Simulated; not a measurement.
# Run report: PbTe, single-point calculation

System: PbTe (2 atoms in the cell).
Method: DFT, PBE, plane waves, PAW, spin-orbit coupling, Ueff = 30 eV on Te f.

The structure was built on a prototype by a generator; it need not be a known phase.

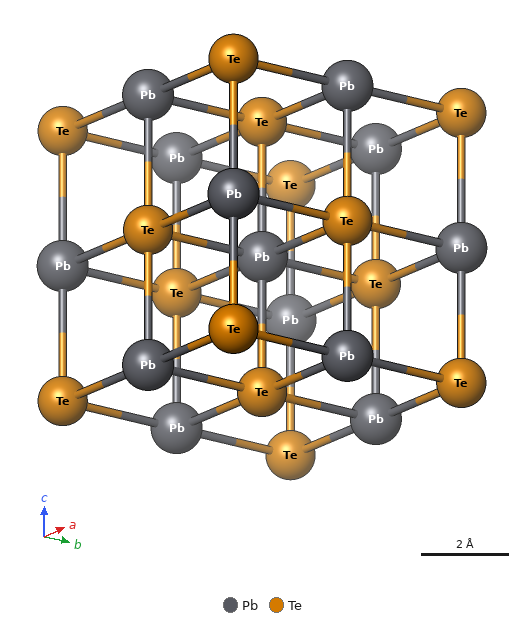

Fig. 1: The structure as given in the input (ball-and-stick view of the cell 4 times as large as that of the calculation, set on its symmetry axes, seen at an oblique angle). An atom can appear more than once, as a periodic image.

**The input**
```yaml
crystal:
  lattice:
    - [0.0, 3.2803826274, 3.2803826274]
    - [3.2803826274, 0.0, 3.2803826274]
    - [3.2803826274, 3.2803826274, 0.0]
  atoms:
    - { symbol: Pb, position: [0.5, 0.5, 0.5] }
    - { symbol: Te, position: [0.0, 0.0, 0.0] }
basis:
  ecutwfc: 420
  ecutrho_ratio: 4
kpoints:
  mp_grid: { grid: [6, 6, 6] }
hamiltonian:
  xc: pbe
  hubbard: { sites: [{ species: Te, l: f, u_eff: 30.0 }] }
scf:
  occupations: { method: gaussian, width: 0.05 }
  max_iter: 75
output:
  forces: true
  stress: true
magnetization:
  noncollinear: true
  spin_orbit: true
```

Launch command:
```bash
dft run input.yaml --threads 4 --pin off --max-ram 7168MiB --backend cpu --events-out ev --progress --plain --runs-dir out
```

**Output**
```
Error: inconsistent input (hamiltonian.hubbard.sites[].l, hamiltonian.hubbard.sites[].shell): the file of Te doesn't list 4f, and it can't be added: PBE doesn't bind the shell 4f of the free atom, whose level lies at +1.11 eV. Type an atom or ion with it (hamiltonian.pseudopotentials.projection_atoms), take another file or name another shell
```

**Outcome**

```json
{"quantity": "outcome", "value": "refused by the program"}
{"quantity": "space group (tolerance 0.01 Å)", "value": "Fm-3m (225)"}
{"quantity": "hardware", "value": "4 threads of AMD EPYC (Zen 5), 32 GiB of memory available, shared host"}
```

**What went wrong**

The input was spoiled on purpose: a U on a shell that isn't there (`hamiltonian.hubbard`). The program refused the input: “inconsistent input (hamiltonian.hubbard.sites[].l, hamiltonian.hubbard.sites[].shell): the file of Te doesn't list 4f, and it can't be added: PBE doesn't bind the shell 4f of the free atom, whose level lies at +1.11 eV …”

Cost: the run behind this (2 atoms in its input) lasted 0.09 s of wall time on 4 threads of AMD EPYC 9R45 (Zen 5). The machine was shared, so the time is rough. The program was a development build.
